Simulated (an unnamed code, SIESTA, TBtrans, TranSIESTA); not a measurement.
## Transport through C3 chain between two Re chains (relaxed at zero bias, lead layers held)

Which level of theory is enough for the transmission of C3 chain between two Re chains (relaxed at zero bias, lead layers held)? The current runs along the third cell vector; the first and last atoms are layers of the leads.

Main program and level: SIESTA 5.4.2, the unnamed code, TranSIESTA 5.4.2 and TBtrans 5.4.2; PBE, numerical atomic orbitals (DZP), PseudoDojo norm-conserving files converted to PSML; other levels are named step by step, in the first sound run; inputs show where later runs differ.

## 1. The structure

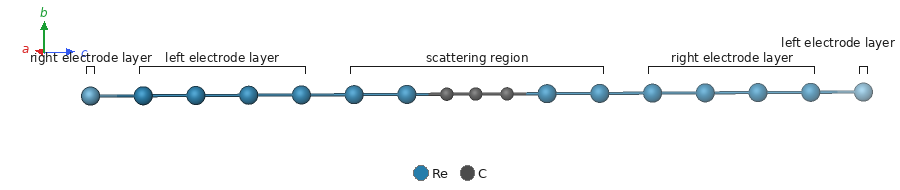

The starting structure, seen from the side, with the c axis across the page (rhenium blue, carbon dark grey). Some periodic images of atoms are drawn too.

The cell holds 15 atoms: 12 Re and 3 C. Its edges and angles: a = 9.000 Å, b = 9.000 Å, c = 30.733 Å, α = 90.0°, β = 90.0°, γ = 90.0°. Regions: left electrode layer, 4 atoms (4 Re); scattering region, 7 atoms (4 Re and 3 C); right electrode layer, 4 atoms (4 Re). Vacuum lies along a and b. The structure's axis is c.

## 2. Relaxation with the leads held

The cell was put together by a script, and a conductance hangs on how the channel binds, so the channel relaxes first, in a cell of fixed length. The input lists the atoms that are held; the electrode layers are among them, since they must match the electrode run.

File RELAX.fdf:

```
SystemLabel RELAX
NumberOfAtoms 15
NumberOfSpecies 2
%block ChemicalSpeciesLabel
  1 75 Re
  2 6 C
%endblock ChemicalSpeciesLabel
LatticeConstant 1.0 Ang
%block LatticeVectors
  9.000000 0.000000 0.000000
  0.000000 9.000000 0.000000
  0.000000 0.000000 30.733000
%endblock LatticeVectors
AtomicCoordinatesFormat Ang
%block AtomicCoordinatesAndAtomicSpecies
  4.500000 4.500000 1.125000 1
  4.500000 4.500000 3.375000 1
  4.500000 4.500000 5.625000 1
  4.500000 4.500000 7.875000 1
  4.500000 4.500000 10.125000 1
  4.500000 4.500000 12.375000 1
  4.500000 4.500000 14.081500 2
  4.500000 4.500000 15.311500 2
  4.500000 4.500000 16.651500 2
  4.500000 4.500000 18.358000 1
  4.500000 4.500000 20.608000 1
  4.500000 4.500000 22.858000 1
  4.500000 4.500000 25.108000 1
  4.500000 4.500000 27.358000 1
  4.500000 4.500000 29.608000 1
%endblock AtomicCoordinatesAndAtomicSpecies
XC.Functional GGA
XC.Authors PBE
PAO.BasisSize DZP
PAO.EnergyShift 0.01 Ry
PAO.SplitNorm 0.15
Mesh.Cutoff 300 Ry
ElectronicTemperature 800 K
Spin non-polarized
MaxSCFIterations 100
SCF.MustConverge false
SCF.DM.Tolerance 0.0002
SCF.H.Tolerance 0.002 eV
SCF.Mixer.Method Pulay
SCF.Mixer.Weight 0.1
SCF.Mixer.History 10
WriteMullikenPop 1
%block kgrid.MonkhorstPack
  1 0 0 0.0
  0 1 0 0.0
  0 0 3 0.0
%endblock kgrid.MonkhorstPack
MD.TypeOfRun Broyden
MD.Steps 40
MD.MaxForceTol 0.05 eV/Ang
MD.MaxDispl 0.15 Ang
Geometry.Must.Converge false
WriteForces true
WriteMDXmol true
%block Geometry.Constraints
  atom [1 -- 4]
  atom [12 -- 15]
%endblock Geometry.Constraints
```

The run is started by

```sh
> OMP_NUM_THREADS=1 mpirun -n 4 siesta RELAX.fdf > relax.out
```

Log:

```text
[set-up: chosen lines alone; mixer, timer, moment and ruler lines and repeats of a warning are left out throughout]
                           *  WELCOME TO SIESTA  *
reinit: Reading from file RELAX.fdf
reinit: System Label: RELAX
Semicore shell(s) with  8 electrons included in the valence for Re
%block PAO.Basis                 # Define Basis set
# WARNING: This information might be incomplete!
Re                    5                    # Species label, number of l-shells
 n=5   0   1                         # n, l, Nzeta
   2.694
   1.000
 n=6   0   2                         # n, l, Nzeta
   6.393      4.691
   1.000      1.000
 n=5   1   1                         # n, l, Nzeta
   3.189
   1.000
 n=6   1   1                         # n, l, Nzeta
   6.393
   1.000
 n=5   2   2                         # n, l, Nzeta
   5.328      3.659
   1.000      1.000
C                     2                    # Species label, number of l-shells
 n=2   0   2                         # n, l, Nzeta
   4.484      3.048
   1.000      1.000
 n=2   1   2 P   1                   # n, l, Nzeta, Polarization, NzetaPol
   5.436      3.692
   1.000      1.000
%endblock PAO.Basis
siesta: System type = chain
initatomlists: Number of atoms, orbitals, and projectors:     15   267   408
redata: Spin configuration                          = none
redata: Mesh Cutoff                                 =   300.0000 Ry
redata: Max. number of SCF Iter                     =      100
Total number of electrons:   192.000000
siesta: k-grid: Number of k-points = 2
  [ 1 -- 4 ]
  [ 12 -- 15 ]
                        Begin Broyden opt. move =      0
Attempting to read DM from file... Failed...
InitMesh: MESH = 96 x 96 x 324 = 2985984
InitMesh: Mesh cutoff (required, used) =   300.000   307.172 Ry
[...]
iscf     Eharris(eV)        E_KS(eV)     FreeEng(eV)     dDmax    Ef(eV) dHmax(eV)
   scf:    1   -28431.872657   -28642.515145   -28642.893168  1.864840 -1.833829 44.166499
   scf:    2   -26737.739025   -28131.941965   -28132.300284  1.685943 -2.554350 88.254445
   scf:    3   -27833.642266   -28592.554839   -28593.024944  1.740276 -2.524893 52.505743
   scf:    4   -28702.760872   -28709.032276   -28709.525107  0.782898 -2.834519 18.117246
   scf:    5   -28719.395966   -28732.344915   -28732.771586  0.546128 -3.167270 10.751611
   scf:    6   -28722.519568   -28732.270637   -28732.670231  0.313002 -3.274328  8.417708
   scf:    7   -28711.829587   -28728.621262   -28728.967907  0.315585 -3.575246 11.676483
   scf:    8   -28739.587523   -28736.358305   -28736.746991  0.235380 -3.720550  4.123798
   scf:    9   -28735.190217   -28736.491889   -28736.903461  0.167054 -3.882751  4.301116
   scf:   10   -28737.560045   -28737.533708   -28737.955144  0.139859 -3.938549  1.027835
   scf:   11   -28737.497728   -28737.622723   -28738.049306  0.052324 -3.936486  0.859416
   scf:   12   -28737.615561   -28737.661132   -28738.078548  0.033991 -3.926311  0.525537
[... 218 or more further cycles, with the geometry moves between them ...]
   scf:   13   -28739.096660   -28739.096666   -28739.465674  0.000100 -3.931359  0.001391
SCF Convergence by DM+H criterion
max |DM_out - DM_in|         :     0.0000998730
max |H_out - H_in|      (eV) :     0.0013910439
SCF cycle converged after 13 iterations
[...]
siesta: E_KS(eV) =           -28739.0967
[...]
Max    0.396509    constrained
[...]
Begin Broyden opt. move =     13
[...]
InitMesh: MESH = 96 x 96 x 324 = 2985984
InitMesh: Mesh cutoff (required, used) =   300.000   307.172 Ry
[...]
iscf     Eharris(eV)        E_KS(eV)     FreeEng(eV)     dDmax    Ef(eV) dHmax(eV)
   scf:    1   -28739.019787   -28739.069308   -28739.438387  0.010264 -3.931891  0.595574
   scf:    2   -28410.738490   -28630.212278   -28630.585478  0.592501 -3.930124 38.884553
   scf:    3   -28740.874056   -28739.091809   -28739.460145  0.582987 -3.931897  0.236626
   scf:    4   -28739.097052   -28739.097304   -28739.466124  0.006918 -3.931588  0.042518
   scf:    5   -28739.096718   -28739.097131   -28739.466243  0.001862 -3.931343  0.030896
   scf:    6   -28739.096725   -28739.097024   -28739.466204  0.000933 -3.931297  0.038099
   scf:    7   -28739.097256   -28739.097212   -28739.466318  0.000768 -3.931301  0.014432
   scf:    8   -28739.097267   -28739.097245   -28739.466327  0.000362 -3.931343  0.009032
   scf:    9   -28739.097298   -28739.097277   -28739.466337  0.000333 -3.931367  0.003019
   scf:   10   -28739.097280   -28739.097279   -28739.466338  0.000060 -3.931366  0.002233
   scf:   11   -28739.097292   -28739.097286   -28739.466338  0.000120 -3.931376  0.001926
SCF Convergence by DM+H criterion
max |DM_out - DM_in|         :     0.0001196439
max |H_out - H_in|      (eV) :     0.0019259236
SCF cycle converged after 11 iterations
[...]
siesta: E_KS(eV) =           -28739.0973
[...]
Max    0.015779    constrained
[...]
outcoor: Relaxed atomic coordinates (Ang):
[...]
siesta: Final energy (eV):
siesta:  Band Struct. =   -5943.175864
siesta:       Kinetic =    8185.060888
siesta:       Hartree =   21724.027762
siesta:         Edftu =       0.000000
siesta:       Eso     =       0.000000
siesta:    Ext. field =       0.000000
siesta:         Exch. =   -5415.929159
siesta:         Corr. =    -377.776072
siesta:     Bulk bias =       0.000000
siesta:   Exch.-corr. =   -5793.705231
siesta:  Ion-electron =  -53283.822648
siesta:       Ion-ion =     429.341943
siesta:       Ekinion =       0.000000
siesta: D3 dispersion =       0.000000
siesta:         Total =  -28739.097286
siesta:         Fermi =      -3.931376
siesta: Atomic forces (eV/Ang):
siesta:      1   -0.000000    0.000000   -0.858891
siesta:      2    0.000000    0.000000    0.914318
siesta:      3    0.000000   -0.000000   -0.706407
siesta:      4   -0.000000    0.000000   -1.521969
siesta:      5    0.000000   -0.000000   -0.000436
siesta:      6    0.000000   -0.000000   -0.004403
siesta:      7   -0.000000    0.000000   -0.008383
siesta:      8    0.000000   -0.000000   -0.006699
siesta:      9   -0.000000   -0.000000    0.015779
siesta:     10    0.000000   -0.000000   -0.004467
siesta:     11    0.000000   -0.000000   -0.003163
siesta:     12   -0.000000    0.000000    1.527264
siesta:     13    0.000000   -0.000000    0.711130
siesta:     14   -0.000000    0.000000   -0.918505
siesta:     15    0.000000   -0.000000    0.860604
siesta: ----------------------------------------
siesta:    Tot    0.000000   -0.000000   -0.004229
[...]
WARNING: BASIS_ENTHALPY and BASIS_HARRIS_ENTHALPY files are deprecated. They will be removed in future releases.
[...]
Mulliken Atomic Populations:
Atom #   charge [q] valence [e]  Species
     1     0.001514   14.998486  Re
     2    -0.003589   15.003589  Re
     3     0.025496   14.974504  Re
     4    -0.009372   15.009372  Re
     5    -0.038562   15.038562  Re
     6     0.245426   14.754574  Re
     7    -0.240814    4.240814  C
     8     0.039915    3.960085  C
     9    -0.240705    4.240705  C
    10     0.245416   14.754584  Re
    11    -0.038648   15.038648  Re
    12    -0.009375   15.009375  Re
    13     0.025524   14.974476  Re
    14    -0.003449   15.003449  Re
    15     0.001222   14.998778  Re
--------------------
 Total    -0.000000
[...]
Job completed
Job completed
```

Wall time 3.2 min (4 MPI ranks of Arm Neoverse V1, shared host); peak memory 1.1 GiB.

Step by step:

| step | energy less that of the first step (eV) |
| --- | --- |
| 1 | 0.0000 |
| 2 | 2.6119 |
| 3 | -1.0600 |
| 4 | -1.2768 |
| 5 | -1.3927 |
| 6 | -1.4042 |
| 7 | -1.4051 |
| 8 | -1.4006 |
| 9 | -1.4012 |
| 10 | -1.4053 |
| 11 | -1.3963 |
| 12 | -1.4023 |
| 13 | -1.4052 |

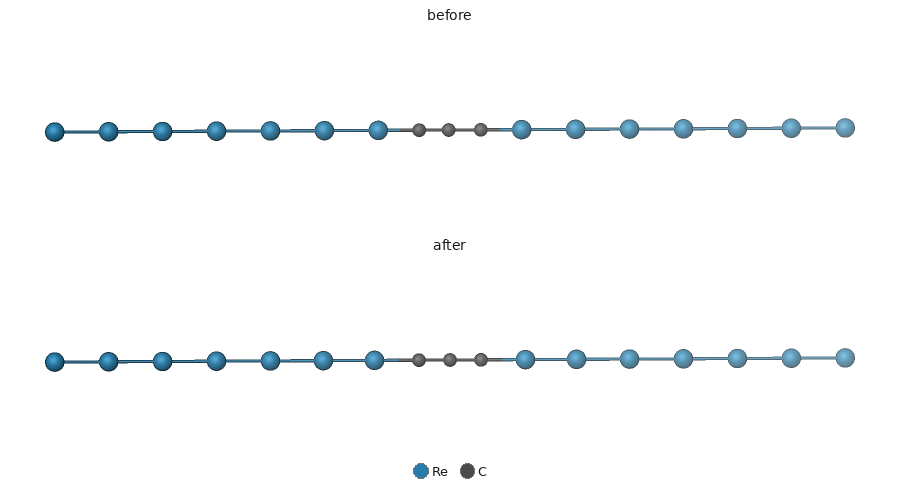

The structure before and after the relaxation, drawn at the same scale.

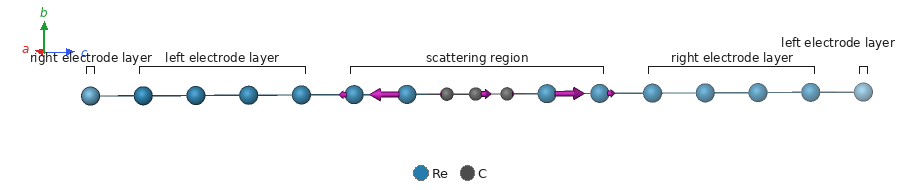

Displacements in the relaxation, exaggerated; the longest in the cell stands for 0.16 Å. Some periodic images of atoms are drawn too.

The atoms that moved most (Å):

| atom | dx | dy | dz | length |
| --- | --- | --- | --- | --- |
| Re10 | 0.000 | 0.000 | 0.157 | 0.157 |
| Re6 | 0.000 | 0.000 | -0.157 | 0.157 |
| C8 | 0.000 | 0.000 | 0.055 | 0.055 |
| Re11 | 0.000 | 0.000 | 0.041 | 0.041 |
| Re5 | 0.000 | 0.000 | -0.041 | 0.041 |
| C9 | 0.000 | 0.000 | 0.010 | 0.010 |
| C7 | 0.000 | 0.000 | -0.010 | 0.010 |

Numbers from this step:

```
free energy                            : -28739.4663 eV
Fermi energy                           : -3.931 eV
orbitals                               : 267
largest force component on a free atom : 0.01578 eV/Å
geometry steps                         : 14
```

The path lists 13 of the run's 14 geometries; the energy of the last one is missing from the table. From the first geometry to the last the energy changes by -1.41 eV.

[end of part 1 of 5]

[Logs are printed without paths, hosts, clocks, repeated set-up lines and the standing remarks that a program may print on its own settings, such as how far it seeks lower states.]

[Hosts, paths, dates, database ids (printed as entryN), source tags and the programs' standing remarks are cut or masked in the printed files.]

[The hand estimate by Mott's formula is printed only where it lies within 25 % of the full integral.]
